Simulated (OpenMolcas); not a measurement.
# BClO: single-point calculation

System: BClO (boron chloride oxide), SMILES O=BCl.
Method: CCSD(T)/pcseg-0, RHF (OpenMolcas 26.06).

The geometry comes from this level: GFN2-xTB.

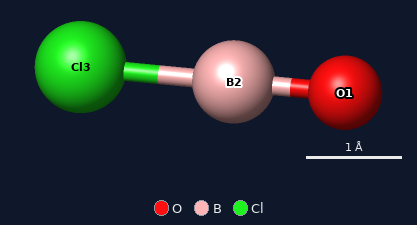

Fig. 1: The input geometry (ball-and-stick view, seen at a tilt; atoms are numbered from 1 in the order of the input). Bond lengths as drawn: B–Cl 1.64 Å and B–O 1.19 Å.

Input file
```
&GATEWAY
 BasLib
 $CurrDir
 Coord
 input.xyz
 Basis
 pcseg-0
 Group
 NoSym
 RICD

&SEWARD

&SCF
 PrOrbitals
 0

&CHCC
 Frozen
 7

&CHT3
 Frozen
 7
```

File input.xyz
```
3

O      1.019560     0.606200     0.626990
B      0.113080     0.066620     0.069470
Cl    -1.132640    -0.672810    -0.696460
```

Launch command:
```bash
export MOLCAS_MEM=800
pymolcas mol.inp > mol.log
```

Log
```
--- Start Module: gateway ---

                                              &GATEWAY

                       available to each process: 800 MB of memory, 1 thread

 Basis Set     1 Label: O.PCSEG-0
 Basis set is read from library:.
 basistype.tbl is not found

 Basis Set     2 Label: B.PCSEG-0
 Basis set is read from library:.
 basistype.tbl is not found

 Basis Set     3 Label: CL.PCSEG-0
 Basis set is read from library:.
 basistype.tbl is not found

++    Symmetry information:
      ---------------------

                    Character Table for C1

                             E
                    a        1  x, y, xy, Rz, z, xz, Ry, yz, Rx, I
--

++    Basis set information:
      ----------------------

      Basis set label: O.PCSEG-0.........

      Electronic valence basis set:
      ------------------
      Associated Effective Charge   8.000000 au
      Associated Actual Charge      8.000000 au
      Nuclear Model: Point charge

      Shell  nPrim  nBasis  Cartesian Spherical Contaminant
         s       6       3        X
         p       3       2        X

      Basis set label: B.PCSEG-0.........

      Electronic valence basis set:
      ------------------
      Associated Effective Charge   5.000000 au
      Associated Actual Charge      5.000000 au
      Nuclear Model: Point charge

      Shell  nPrim  nBasis  Cartesian Spherical Contaminant
         s       6       3        X
         p       3       2        X

      Basis set label: CL.PCSEG-0.........

      Electronic valence basis set:
      ------------------
      Associated Effective Charge  17.000000 au
      Associated Actual Charge     17.000000 au
      Nuclear Model: Point charge

      Shell  nPrim  nBasis  Cartesian Spherical Contaminant
         s       9       4        X
         p       6       3        X
--

++    Molecular structure info:
      -------------------------

                    ************************************************
                    **** Cartesian Coordinates / bohr, angstrom ****
                    ************************************************

     Center  Label                x              y              z                     x              y              z
        1      O1               1.926689       1.145552       1.184839              1.019560       0.606200       0.626990
        2      B2               0.213690       0.125894       0.131279              0.113080       0.066620       0.069470
        3      CL3             -2.140379      -1.271427      -1.316119             -1.132640      -0.672810      -0.696460

                    ***************************************
                    *    InterNuclear Distances / bohr    *
                    ***************************************

               1 O1            2 B2            3 CL3
    1 O1       0.000000
    2 B2       2.254785        0.000000
    3 CL3      5.351413        3.096629        0.000000

                    *******************************************
                    *    InterNuclear Distances / angstrom    *
                    *******************************************

               1 O1            2 B2            3 CL3
    1 O1       0.000000
    2 B2       1.193181        0.000000
    3 CL3      2.831846        1.638665        0.000000
--

            Nuclear Potential Energy             70.60310213 au

--- Stop Module: gateway /rc=_RC_ALL_IS_WELL_ ---

--- Start Module: seward ---

                                              &SEWARD

                       available to each process: 800 MB of memory, 1 thread

               SEWARD will generate:
                  Multipole Moment integrals up to order  2
                  Kinetic Energy integrals
                  Nuclear Attraction integrals (point charge)
                  One-Electron Hamiltonian integrals
                  Velocity integrals
                  Orbital angular momentum around ( -0.6725  -0.3994  -0.4135 )
                  Velocity quadrupole around ( -0.6725  -0.3994  -0.4135 )
                  RI decomposed two-electron repulsion integrals stored Cholesky style
                   - acCD auxiliary basis
                   - CD Threshold:   1.00E-04

                   Integrals are discarded if absolute value <: 1.00E-14
                   Integral cutoff threshold is set to       <: 1.00E-16

            Nuclear Potential Energy             70.60310213 au

      Basis set specifications :
      Symmetry species         a
      Basis functions           31

--- Stop Module: seward /rc=_RC_ALL_IS_WELL_ ---

--- Start Module: scf ---

                                                &SCF

                       available to each process: 800 MB of memory, 1 thread

++    Input section:
      --------------

      Header of the integral files:

      Cartesian coordinates in angstrom:
      -----------------------------------------------------
      No.  Label        X            Y            Z
      -----------------------------------------------------
       1   O1         1.01956000   0.60620000   0.62699000
       2   B2         0.11308000   0.06662000   0.06947000
       3   CL3       -1.13264000  -0.67281000  -0.69646000
      -----------------------------------------------------
      Nuclear repulsion energy =   70.60310213
--

++    Orbital specifications:
      -----------------------

      Symmetry species               1
                                     a
      Frozen orbitals                0
      Occupied orbitals             15
      Secondary orbitals            16
      Deleted orbitals               0
      Total number of orbitals      31
      Number of basis functions     31
--

      Molecular charge                           0.000

++    Optimization specifications:
      ----------------------------

      SCF Algorithm: LK-RI/DF
      LK screening threshold:                     4.50E-02
      Local-Exchange (LK) algorithm.
       - the density matrix is decomposed
      The actual AO density is used
      Number of density matrices in core                 5
      Maximum number of NDDO SCF iterations            400
      Maximum number of HF SCF iterations              400
      Threshold for SCF energy change             1.00E-09
      Threshold for density matrix                1.00E-04
      Threshold for Fock matrix                   1.50E-04
      Threshold for linear dependence             1.00E-09
      Threshold at which DIIS is turned on        1.50E-01
      Maximum depth in the DIIS procedure                5
      Maximum depth in the BFGS Hessian update          30
      Threshold at which QNR/C2DIIS is turned on  7.50E-02
      Threshold for Norm(delta) (QNR/C2DIIS)      1.00E-03
      All orbitals punched on: SCFORB
--

      Input vectors read from INPORB
      Orbital file label: *Guess orbitals

++ Convergence information
                                   SCF        iterations: Energy and convergence statistics

Iter     Tot. SCF        One-elec.       Two-elec.     Energy      Max Dij or  Max Fij      DNorm      TNorm      AccCon     Time
         Energy          Energy          Energy        Change      Delta Norm                                                in Sec.
   1  -557.912822544  -908.164394029   279.648469359   0.00E+00    5.31E-01*   1.48E-01*    7.97E+00   1.05E+02   None         0.
   2  -558.082530652  -908.778433345   280.092800567  -1.70E-01*   2.49E-01*   1.35E-01*    8.15E+00   1.05E+02   EDIIS        0.
   3  -558.195350292  -910.130020560   281.331568141  -1.13E-01*   1.17E-01*   7.36E-02*    8.06E+00   1.05E+02   EDIIS        0.
   4  -558.233391824  -909.127019923   280.290525972  -3.80E-02*   1.31E-02*   2.10E-02*    8.09E+00   1.05E+02   c2DIIS       0.
   5  -558.242676985  -909.479015309   280.633236197  -9.29E-03*   5.28E-03*   1.75E-03*    8.08E+00   1.05E+02   QNRc2DIIS    0.
   6  -558.242734881  -909.457884205   280.612047198  -5.79E-05*   3.64E-03*   1.06E-03*    8.08E+00   1.05E+02   QNRc2DIIS    0.
   7  -558.242748879  -909.469945653   280.624094648  -1.40E-05*   6.51E-04    2.75E-04*    8.08E+00   1.05E+02   QNRc2DIIS    0.
   8  -558.242750062  -909.468847276   280.622995087  -1.18E-06*   2.06E-04    9.07E-05     8.08E+00   1.05E+02   QNRc2DIIS    0.
   9  -558.242750130  -909.467669410   280.621817154  -6.78E-08*   4.70E-05    2.27E-05     8.08E+00   1.05E+02   QNRc2DIIS    0.
  10  -558.242750134  -909.468192082   280.622339821  -4.32E-09*   7.82E-06    2.67E-06     8.08E+00   1.05E+02   QNRc2DIIS    0.
  11  -558.242750134  -909.468161507   280.622309247  -1.37E-10    1.86E-06    4.88E-07     8.08E+00   1.05E+02   QNRc2DIIS    0.

       Convergence after  11 Iterations
--

 *****************************************************************************************************************************
 *                                             SCF/KS-DFT Program, Final results                                             *
 *                                                       Final Results                                                       *
 *****************************************************************************************************************************

::    Total SCF energy                               -558.2427501344
      One-electron energy                            -909.4681615073
      Two-electron energy                             280.6223092465
      Nuclear repulsion energy                         70.6031021264
      Kinetic energy (interpolated)                   558.8855948252
      Virial theorem                                    0.9988497741
      Total spin, S(S+1)                                0.0000000000
      Total spin, S                                     0.0000000000
      Max non-diagonal density matrix element           0.0000016836
      Max non-diagonal Fock matrix element              0.0000002417

      No orbitals printed

++    Molecular charges:
      ------------------

      Mulliken charges per centre
      ---------------------------

                O1      B2      CL3
      Total    8.5010  4.2615 17.2375

      N-E     -0.5010  0.7385 -0.2375

      Total electronic charge=   30.000000

      Total            charge=   -0.000000
--

++    Molecular properties:
      ---------------------

      Charge (e):
                      =   -0.0000
      Dipole Moment (debye):
      Origin of the operator (angstrom)=   -0.3559   -0.2113   -0.2188
                   X= -1.7052E+00               Y= -1.0169E+00               Z= -1.0490E+00           Total=  2.2455E+00
      Quadrupole Moment (debye*angstrom):
      Origin of the operator (angstrom)=   -0.3559   -0.2113   -0.2188
                  XX= -2.8059E+01              XY= -3.4159E+00              XZ= -3.5327E+00              YY= -2.4345E+01
                  YZ= -2.1007E+00              ZZ= -2.4487E+01
      In traceless form (debye*angstrom)
                  XX= -3.6428E+00              XY= -5.1238E+00              XZ= -5.2991E+00              YY=  1.9274E+00
                  YZ= -3.1510E+00              ZZ=  1.7154E+00
--

--- Stop Module: scf /rc=_RC_ALL_IS_WELL_ ---

--- Start Module: chcc ---

                                               &CHCC

                       available to each process: 800 MB of memory, 1 thread

  Serial run
 Number of Cholesky vectors       115 on node (host)
 Max Size              :      99997285 in r*8 Words,    762.9 Mb,  0.7 Gb

 None of OnTheFly/PreCalculate
 algorithm was selected. Using
 default: PreCalculate (1)

     Cholesky Based Closed-Shell CCSD code

 ---------------------------------------------------
 Frozen Orbitals                   :         7
 Occupied Orbitals                 :         8
 Virtual Orbitals                  :        16
 Total number of Cholesky Vectors  :       115
 ---------------------------------------------------
 Large Virtual Segmentation        :  auto
 Small Vectors Segmentation        :  auto
 Cholesky Vectors Segmentation     :       115
 ---------------------------------------------------
 Generate Scratch Files?                :  Yes
 Precalculate (1) / On-the-Fly (0) Alg. :    1
 3 and 4-ext. MO integrals distribute?  :    1
 Parallel Join of varios MO integrals   :    2
 ---------------------------------------------------
 Convergence Threshold             :  1.00E-06
 Maximum number of Iterations      :        40
 ---------------------------------------------------
 Lun Number for Aux. Matrixes      :        13
 BLAS/FTN Matrix Handling          :         1
 Start from RstFil ?               :        No
 Print level                       :         1
 ---------------------------------------------------

 ===============================
 Autogenerating segmentation
 Nprocs:        1

 Final segmentation (Large/Small/Cholesky):    2   1     115
 ===============================

 Real Allocated Memory :        106848 in r*8 Words,      0.8 Mb,  0.8 Gb

 E2 MP2    : -0.234516314299
 E2 ss     : -0.063198410494
 E2 os     : -0.171317903805

  V4 ints compressing factor:    5.2045743329097842
  Generation of integrals (Reord_chcc) done

 ------------------------
 Starting CCSD iterations
 ------------------------

                   CCSD Energy      Difference

 Iteration :   1 -0.222971860113
 Iteration :   2 -0.234572195171  0.011600335058
 Iteration :   3 -0.233694151984 -0.000878043187
 Iteration :   4 -0.235166145465  0.001471993481
 Iteration :   5 -0.235101608739 -0.000064536727
 Iteration :   6 -0.235348288378  0.000246679639
 Iteration :   7 -0.235352338270  0.000004049893
 Iteration :   8 -0.235399175962  0.000046837692
 Iteration :   9 -0.235403479615  0.000004303653
 Iteration :  10 -0.235413130186  0.000009650571
 Iteration :  11 -0.235414792486  0.000001662300
 Iteration :  12 -0.235416910155  0.000002117669
 Iteration :  13 -0.235417438014  0.000000527860

  Final CCSD energy decomposition
 E1 CCSD energy :  0.000000000000
 E2 CCSD energy : -0.235417438014
 E2 CCSD ss     : -0.051237424876
 E2 CCSD os     : -0.184180013138

--- Stop Module: chcc /rc=_RC_ALL_IS_WELL_ ---

--- Start Module: cht3 ---

                                               &CHT3

                       available to each process: 800 MB of memory, 1 thread

     Cholesky Based Closed-Shell (T) code

 --------------------------------------------------
 Frozen Orbitals                   :         7
 Occupied Orbitals                 :         8
 Virtual Orbitals                  :        16
 Total number of Cholesky Vectors  :       115
 --------------------------------------------------
 Large Virtual Segmentation        :         2
 --------------------------------------------------
 Generate Triples Scratch Files?        :   Yes
 Stop after Scratch Files generation?   :   No
 --------------------------------------------------
 Calculating full loop A
 Calculating full loop B
 --------------------------------------------------
 Lun Number for Aux. Matrixes      :        13
 Print level                       :         1
 --------------------------------------------------

 Memory available for (T) calc =      99996940 in r*8 Words    762.9 Mb  0.7 Gb
 Serial run

  Starting triply with blocked virtuals algorithm

  Virtual orbitals will be treated in blocks of:   16

Number of steps in loopa :      1
Number of steps in loopb :      1

 Creating KMAT, LMAT Scratch Integral Files-----------------------------

 FN,LU=KMATBA                   98
 Create of Integrals done-------------------------------------------------

 # of tasks to be parallelized in t3loop a =                     1
Tsk, nga, ngb, ngc, inc =     1   1   1   1 -.0004453868845253836 0.0001039770194301309      0.0 CPU [s]      0.0 Wall [s]
 t3loopa finished

 Spin case AAA done:  0.0000E+00 CPU [s]  0.0000E+00 Wall [s]

 # of tasks to be parallelized in t3loopb =                     1
Tsk, nga, ngb, ngc, inc =     1   1   1   1 -.0099104232121792583 0.0018592053462298970      0.0 CPU [s]      0.0 Wall [s]
 t3loopb finished

 Spin case AAB done:  2.0000E-02 CPU [s]  2.0000E-02 Wall [s]

 T2-W-T3 contribution from current amplitudes  -1.0355810097E-02

 5th order noniterative E[5] ST correction   1.8592053462E-03

 *************************************************

 Final Results :

   (T)     corr. = -0.008496604750
   CCSD(T) corr. = -0.243914042765

 *************************************************

 sorting cpu & wall        0.000        0.001 (min);   cpu/wall= 0.667
 aaa     cpu & wall        0.000        0.000 (min);   cpu/wall= 1.000
 aab     cpu & wall        0.000        0.000 (min);   cpu/wall= 1.000
 total   cpu & wall        0.001        0.001 (min);   cpu/wall= 0.800
--- Stop Module: cht3 /rc=_RC_ALL_IS_WELL_ ---

.##################.
.# Happy landing! #.
.##################.

    Timing: Wall=2.00 User=1.56 System=0.42
```

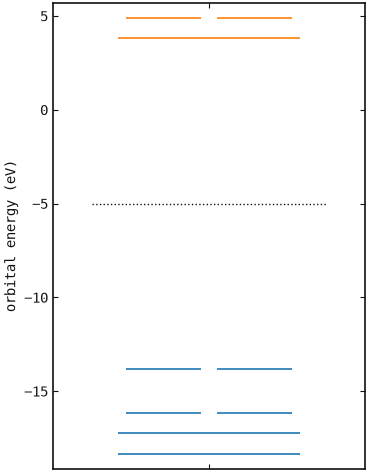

Fig. 2: Orbital energies near the frontier (SCF reference); the dotted line parts filled from empty levels, and levels within 0.02 eV of each other stand side by side. Highest filled −13.83 eV, lowest empty 3.82 eV, 17.65 eV apart.

Key numbers

```csv
quantity,value
outcome,converged
total energy,−558.486664 hartree
SCF energy,−558.242750 hartree
MP2 energy,−558.477266 hartree
CCSD energy,−558.478168 hartree
correlation energy,−0.243914 hartree
(T) correction,−0.008497 hartree
basis functions,31
HOMO of the SCF reference,−13.83 eV
LUMO of the SCF reference,3.82 eV
hardware,"1 thread of Arm Neoverse V1, 24 GiB of memory available, shared host"
wall time,2.3 s
peak memory,0.2 GiB
```

Settings chosen away from the usual ones: mem set to 800 (from default).
